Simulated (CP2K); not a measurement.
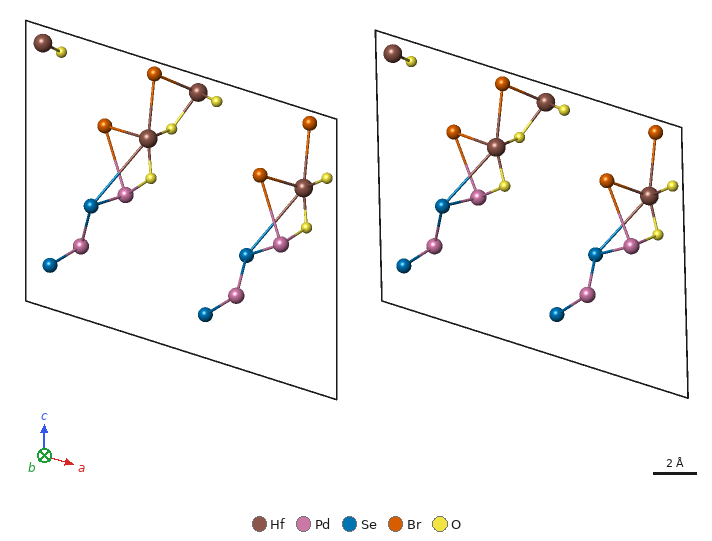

Two geometries of solid Hf2Pd2Se2Br2O3 (a generated structure, set up in Cm), drawn at one scale. One is the start of a relaxation, the other its converged end. A ball-and-stick model of the conventional cell (2 times the calculation's cell), seen along the b axis. Lengths and directions refer to the drawn axes.

All numbers below come from Kohn-Sham DFT of a periodic cell, PBEsol, GTH-PBE with UZH-DZVP basis in CP2K. Set-up: k-point mesh 6 × 6 × 2; occupations fermi-dirac; smearing width 0.05 eV; target pressure 0 GPa; optimiser BFGS; no spin polarisation.

Which one is relaxed?

Answer. The right one is the relaxed one. The run lets cell and atoms move. An O atom moves most relative to the cell: 0.20 Å along [2 0 −1]. By element the largest moves are O 0.20 Å, Se 0.18 Å, Hf 0.13 Å, Pd 0.11 Å, Br 0.06 Å. Cell: a 15.354 → 15.127 Å (−1.5 %), b 3.419 → 3.386 Å (−1.0 %), c 13.208 → 12.749 Å (−3.5 %), β 107.6° → 109.0°. Volume −6.6 %. Near-neighbour distances that change, for instance: Hf–Se 4.158 → 3.749 Å, Hf–Pd 3.332 → 3.029 Å, Br–Pd 3.401 → 3.294 Å, O–Pd 2.233 → 2.170 Å. Among the angles between lasting bonds that change: Hf–O–Pd 108.2° → 96.8°, Br–Hf–O 106.0° → 114.7°, Br–Hf–O 170.4° → 161.9°. The space group stays Cm (No. 8). Over 38 geometry steps the energy falls by 14.4 meV per atom. Largest force component: 0.7 eV/Å at the start, 0.024 eV/Å at the end.

Limits of the set-up: layers or molecules are held without a dispersion correction, so their spacing is unreliable.

Timing: a run of the PBEsol cell relaxation behind this (11 atoms in its input) needed 23 min (wall time) on 6 MPI ranks of Arm Neoverse V2. Launch command: `OMP_NUM_THREADS=1 mpirun -n 6 cp2k.psmp -i hf2pd2se2br2o3_vcrelax.inp -o hf2pd2se2br2o3_vcrelax.out`. The host was shared with other jobs.
